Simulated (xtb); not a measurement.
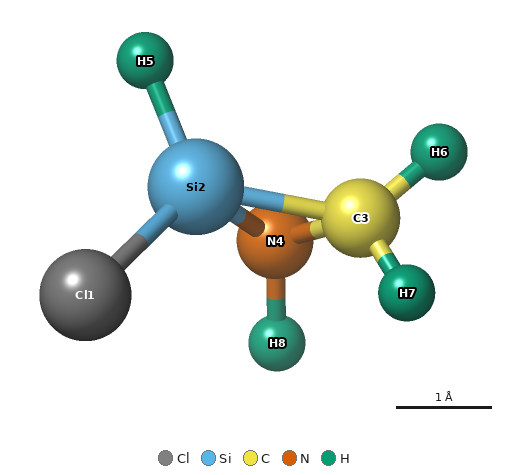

*The input geometry (ball-and-stick view, seen at a tilt; atoms are numbered from 1 in the order of the input).*

Bond lengths as drawn: Cl–Si 2.13 Å, C–H 1.08 to 1.12 Å, C–N 1.46 Å, C–Si 1.78 Å, H–N 1.16 Å, H–Si 1.47 Å and N–Si 1.70 Å.

## Geometry relaxation of CH4ClNSi (part 1 of 4)

The run: geometry relaxation of CH4ClNSi, SMILES Cl[SiH]1CN1. Method and program: GFN2-xTB (xtb 6.7.1).

**The input (coord)**
```
$coord
     -4.603183866976      2.061369948526     -0.762598977593  cl
     -0.727336688107      1.098100953759     -1.206741308664  si
      1.094737241257     -0.079349599973      1.367991638878  c
      0.633285018885     -1.777854338048     -0.759197470568  n
      0.557072364278      2.315557009549     -3.342906617202  h
      3.168163642458      0.092124148576      1.749187192737  h
      0.237141731379     -0.297877529025      3.211419473450  h
     -0.341586894287     -3.679958168790     -0.250898937567  h
$end
```

**File input.inp**
```
$opt
   hessian=swart
$end
```

Launched with:
```bash
xtb coord -o tight --input input.inp --chrg 0 --gfn 2 | tee coord.out
```

**What the program printed**
```
* xtb version 6.7.1
   ID    Z sym.   atoms
    1   17 cl     1
    2   14 si     2
    3    6 c      3
    4    7 n      4
    5    1 h      5-8

           -------------------------------------------------
          |                Calculation Setup                |
           -------------------------------------------------

          program call               : xtb coord -o tight --input input.inp --chrg 0 --gfn 2
          coordinate file            : coord
          omp threads                :                     1

           -------------------------------------------------
          |                 G F N 2 - x T B                 |
           -------------------------------------------------

      * Hamiltonian:
        H0-scaling (s, p, d)           1.850000    2.230000    2.230000
        zeta-weighting                 0.500000
      * Dispersion:
        s8                             2.700000
        a1                             0.520000
        a2                             5.000000
        s9                             5.000000
      * Repulsion:
        kExp                           1.500000    1.000000
        rExp                           1.000000
      * Coulomb:
        alpha                          2.000000
        third order                    shell-resolved
        anisotropic                    true
        a3                             3.000000
        a5                             4.000000
        cn-shift                       1.200000
        cn-exp                         4.000000
        max-rad                        5.000000

          ...................................................
          :                      SETUP                      :
          :.................................................:
          :  # basis functions                  32          :
          :  # atomic orbitals                  30          :
          :  # shells                           14          :
          :  # electrons                        24          :
          :  max. iterations                   250          :
          :  Hamiltonian                  GFN2-xTB          :
          :  restarted?                      false          :
          :  GBSA solvation                  false          :
          :  PC potential                    false          :
          :  electronic temp.          300.0000000     K    :
          :  accuracy                    1.0000000          :
          :  -> integral cutoff          0.2500000E+02      :
          :  -> integral neglect         0.1000000E-07      :
          :  -> SCF convergence          0.1000000E-05 Eh   :
          :  -> wf. convergence          0.1000000E-03 e    :
          :  Broyden damping             0.4000000          :
          :  net charge                          0          :
          :  unpaired electrons                  0          :
          ...................................................

 iter      E             dE          RMSdq      gap      omega  full diag
   1    -13.3887822 -0.133888E+02  0.553E+00    5.05       0.0  T
   2    -13.4419037 -0.531215E-01  0.271E+00    4.15       1.0  T
   3    -13.4491016 -0.719788E-02  0.218E+00    4.84       1.0  T
   4    -13.4593944 -0.102928E-01  0.770E-01    4.50       1.0  T
   5    -13.4595697 -0.175307E-03  0.499E-01    4.58       1.0  T
   6    -13.4598117 -0.241993E-03  0.132E-01    4.53       1.0  T
   7    -13.4598247 -0.129984E-04  0.700E-02    4.53       1.0  T
   8    -13.4598307 -0.597425E-05  0.539E-02    4.53       1.0  T
   9    -13.4598358 -0.511687E-05  0.409E-02    4.53       1.0  T
  10    -13.4598396 -0.377181E-05  0.177E-02    4.54       2.0  T
  11    -13.4598400 -0.421648E-06  0.594E-03    4.53       6.0  T
  12    -13.4598402 -0.214856E-06  0.308E-03    4.54      11.5  T
  13    -13.4598402 -0.300175E-07  0.842E-04    4.54      42.0  T
  14    -13.4598402 -0.567409E-09  0.600E-04    4.54      58.9  T

   *** convergence criteria satisfied after 14 iterations ***

         #    Occupation            Energy/Eh            Energy/eV
      -------------------------------------------------------------
         1        2.0000           -1.0536661             -28.6717
       ...           ...                  ...                  ...
         6        2.0000           -0.4908304             -13.3562
         7        2.0000           -0.4615548             -12.5595
         8        2.0000           -0.4473507             -12.1730
         9        2.0000           -0.4380798             -11.9208
        10        2.0000           -0.4317581             -11.7487
        11        2.0000           -0.4081210             -11.1055
        12        2.0000           -0.3734789             -10.1629 (HOMO)
        13                         -0.2067767              -5.6267 (LUMO)
        14                         -0.1918051              -5.2193
        15                         -0.1385335              -3.7697
        16                         -0.1228376              -3.3426
        17                         -0.0676311              -1.8403
       ...                                ...                  ...
        30                          0.8239455              22.4207
      -------------------------------------------------------------
                  HL-Gap            0.1667023 Eh            4.5362 eV
             Fermi-level           -0.2901278 Eh           -7.8948 eV

 SCC (total)                   0 d,  0 h,  0 min,  0.006 sec
 SCC setup                      ...        0 min,  0.000 sec (  2.206%)
 Dispersion                     ...        0 min,  0.000 sec (  0.699%)
 classical contributions        ...        0 min,  0.000 sec (  0.316%)
 integral evaluation            ...        0 min,  0.001 sec ( 15.395%)
 iterations                     ...        0 min,  0.003 sec ( 53.963%)
 molecular gradient             ...        0 min,  0.002 sec ( 25.673%)
 printout                       ...        0 min,  0.000 sec (  1.626%)

         :::::::::::::::::::::::::::::::::::::::::::::::::::::
         ::                     SUMMARY                     ::
         :::::::::::::::::::::::::::::::::::::::::::::::::::::
         :: total energy             -13.355155691741 Eh    ::
         :: gradient norm              0.160933680223 Eh/a0 ::
         :: HOMO-LUMO gap              4.536199816219 eV    ::
         ::.................................................::
         :: SCC energy               -13.459837620904 Eh    ::
         :: -> isotropic ES            0.028844830042 Eh    ::
         :: -> anisotropic ES          0.002300564240 Eh    ::
         :: -> anisotropic XC          0.006149637573 Eh    ::
         :: -> dispersion             -0.004602534181 Eh    ::
         :: repulsion energy           0.104681929163 Eh    ::
         :: add. restraining           0.000000000000 Eh    ::
         :: total charge              -0.000000000000 e     ::
         :::::::::::::::::::::::::::::::::::::::::::::::::::::

      -----------------------------------------------------------
     |                   =====================                   |
     |                        A N C O P T                        |
     |                   =====================                   |
     |               Approximate Normal Coordinate               |
     |                Rational Function Optimizer                |
      -----------------------------------------------------------
      -----------------------------------------------------------
     |                   =====================                   |
     |                        A N C O P T                        |
     |                   =====================                   |
     |               Approximate Normal Coordinate               |
     |                Rational Function Optimizer                |
      -----------------------------------------------------------

          ...................................................
          :                      SETUP                      :
          :.................................................:
          :   optimization level             tight          :
          :   max. optcycles                   200          :
          :   ANC micro-cycles                  20          :
          :   degrees of freedom                18          :
          :.................................................:
          :   RF solver                   davidson          :
          :   write xtbopt.log                true          :
          :   linear?                        false          :
          :   energy convergence         0.1000000E-05 Eh   :
          :   grad. convergence          0.8000000E-03 Eh/α :
          :   maxmium RF displ.          1.0000000          :
          :   Hlow (freq-cutoff)         0.1000000E-01      :
          :   Hmax (freq-cutoff)         5.0000000          :
          :   S6 in model hess.         20.0000000          :
          ...................................................

generating ANC from exact Hessian ...
Using Swart-Hessian
 Shifting diagonal of input Hessian by    0.0000000000000000
 Lowest  eigenvalues of input Hessian
    0.000000    0.000000    0.000000    0.000000    0.000000    0.000000
    0.065582    0.105151    0.145632    0.162215    0.212316    0.242139
    0.352126    0.416701    0.466446    0.531817    0.758634    0.839887
 Highest eigenvalues
    0.898548    1.158801    1.175034    1.265801    1.391544    1.819699

........................................................................
.............................. CYCLE    1 ..............................
........................................................................

 iter      E             dE          RMSdq      gap      omega  full diag
   1    -13.4598402 -0.134598E+02  0.336E-04    4.54       0.0  T
   2    -13.4598402 -0.127661E-09  0.184E-04    4.54     192.1  T
   3    -13.4598402 -0.155680E-09  0.119E-04    4.54     297.0  T
     SCC iter.                  ...        0 min,  0.001 sec
     gradient                   ...        0 min,  0.002 sec
 * total energy  :   -13.3551557 Eh     change       -0.1437384E-08 Eh
   gradient norm :     0.1609346 Eh/α   predicted     0.0000000E+00 (-100.00%)
   displ. norm   :     0.1593430 α      lambda       -0.2073129E-01
   maximum displ.:     0.0889356 α      in ANC's #12, #18, #1, ...

........................................................................
.............................. CYCLE    2 ..............................
........................................................................

 iter      E             dE          RMSdq      gap      omega  full diag
   1    -13.4728226 -0.134728E+02  0.526E-01    4.40       0.0  T
   2    -13.4730552 -0.232575E-03  0.272E-01    4.35       1.0  T
   3    -13.4730610 -0.586472E-05  0.162E-01    4.37       1.0  T
   4    -13.4730392  0.218100E-04  0.952E-02    4.34       1.0  T
   5    -13.4730733 -0.340921E-04  0.394E-02    4.36       1.0  T
   6    -13.4730745 -0.114828E-05  0.216E-02    4.36       1.6  T
   7    -13.4730751 -0.668533E-06  0.124E-02    4.36       2.9  T
   8    -13.4730754 -0.254191E-06  0.708E-03    4.36       5.0  T
   9    -13.4730755 -0.147740E-06  0.295E-03    4.36      12.0  T
  10    -13.4730755 -0.180374E-07  0.112E-03    4.36      31.7  T
  11    -13.4730755 -0.138909E-08  0.548E-04    4.36      64.6  T
  12    -13.4730755 -0.818638E-09  0.206E-04    4.36     171.7  T
     SCC iter.                  ...        0 min,  0.002 sec
     gradient                   ...        0 min,  0.002 sec
 * total energy  :   -13.3710775 Eh     change       -0.1592178E-01 Eh
   gradient norm :     0.0790699 Eh/α   predicted    -0.1062883E-01 ( -33.24%)
   displ. norm   :     0.1964601 α      lambda       -0.1298128E-01
   maximum displ.:     0.1261920 α      in ANC's #12, #5, #1, ...

........................................................................
.............................. CYCLE    3 ..............................
........................................................................

 iter      E             dE          RMSdq      gap      omega  full diag
   1    -13.4876341 -0.134876E+02  0.567E-01    4.27       0.0  T
   2    -13.4878689 -0.234793E-03  0.313E-01    4.20       1.0  T
   3    -13.4878753 -0.633698E-05  0.194E-01    4.23       1.0  T
   4    -13.4878328  0.425142E-04  0.135E-01    4.19       1.0  T
   5    -13.4879077 -0.749059E-04  0.460E-02    4.21       1.0  T
   6    -13.4879096 -0.197190E-05  0.268E-02    4.21       1.3  T
   7    -13.4879109 -0.124300E-05  0.194E-02    4.21       1.8  T
   8    -13.4879116 -0.757747E-06  0.107E-02    4.21       3.3  T
   9    -13.4879120 -0.375843E-06  0.350E-03    4.21      10.1  T
  10    -13.4879120 -0.211167E-07  0.114E-03    4.21      30.9  T
  11    -13.4879120 -0.132616E-08  0.524E-04    4.21      67.5  T
  12    -13.4879120 -0.658636E-09  0.226E-04    4.21     156.7  T
     SCC iter.                  ...        0 min,  0.002 sec
     gradient                   ...        0 min,  0.001 sec
 * total energy  :   -13.3760769 Eh     change       -0.4999431E-02 Eh
   gradient norm :     0.0531931 Eh/α   predicted    -0.6741157E-02 (  34.84%)
   displ. norm   :     0.0485066 α      lambda       -0.2184164E-02
   maximum displ.:     0.0202972 α      in ANC's #14, #4, #15, ...

........................................................................
.............................. CYCLE    4 ..............................
........................................................................

 iter      E             dE          RMSdq      gap      omega  full diag
   1    -13.4852544 -0.134853E+02  0.152E-01    4.23       0.0  T
   2    -13.4852722 -0.177945E-04  0.812E-02    4.25       1.0  T
   3    -13.4852728 -0.635243E-06  0.446E-02    4.24       1.0  T
   4    -13.4852719  0.938789E-06  0.245E-02    4.25       1.4  T
   5    -13.4852744 -0.255618E-05  0.892E-03    4.24       4.0  T
   6    -13.4852744  0.892232E-09  0.677E-03    4.24       5.2  T
   7    -13.4852745 -0.848078E-07  0.351E-03    4.24      10.1  T
   8    -13.4852745 -0.291815E-07  0.182E-03    4.24      19.4  T
   9    -13.4852746 -0.920250E-08  0.709E-04    4.24      49.9  T
  10    -13.4852746 -0.952639E-09  0.317E-04    4.24     111.6  T
     SCC iter.                  ...        0 min,  0.002 sec
     gradient                   ...        0 min,  0.002 sec
 * total energy  :   -13.3773469 Eh     change       -0.1269985E-02 Eh
   gradient norm :     0.0185931 Eh/α   predicted    -0.1094651E-02 ( -13.81%)
   displ. norm   :     0.0573076 α      lambda       -0.7645383E-03
   maximum displ.:     0.0259573 α      in ANC's #4, #3, #15, ...

........................................................................
.............................. CYCLE    5 ..............................
........................................................................

 iter      E             dE          RMSdq      gap      omega  full diag
   1    -13.4864941 -0.134865E+02  0.106E-01    4.24       0.0  T
   2    -13.4865005 -0.640433E-05  0.882E-02    4.24       1.0  T
   3    -13.4865019 -0.144774E-05  0.604E-02    4.24       1.0  T
   4    -13.4865000  0.194537E-05  0.312E-02    4.23       1.1  T
   5    -13.4865037 -0.377202E-05  0.171E-02    4.24       2.1  T
   6    -13.4865043 -0.591309E-06  0.113E-02    4.24       3.1  T
   7    -13.4865047 -0.386568E-06  0.771E-03    4.24       4.6  T
   8    -13.4865049 -0.147143E-06  0.376E-03    4.24       9.4  T
   9    -13.4865049 -0.352053E-07  0.481E-04    4.24      73.5  T
  10    -13.4865049 -0.209505E-09  0.167E-04    4.24     212.0  T
     SCC iter.                  ...        0 min,  0.002 sec
     gradient                   ...        0 min,  0.001 sec
 * total energy  :   -13.3779370 Eh     change       -0.5901251E-03 Eh
   gradient norm :     0.0121335 Eh/α   predicted    -0.3835261E-03 ( -35.01%)
   displ. norm   :     0.0829392 α      lambda       -0.7120554E-03
   maximum displ.:     0.0373211 α      in ANC's #4, #12, #3, ...
```

Timing: the xtb run behind this (8 atoms in its input) took 0.12 s on one thread of Intel Xeon at 2.7 GHz. The host was shared, so the time is rough.
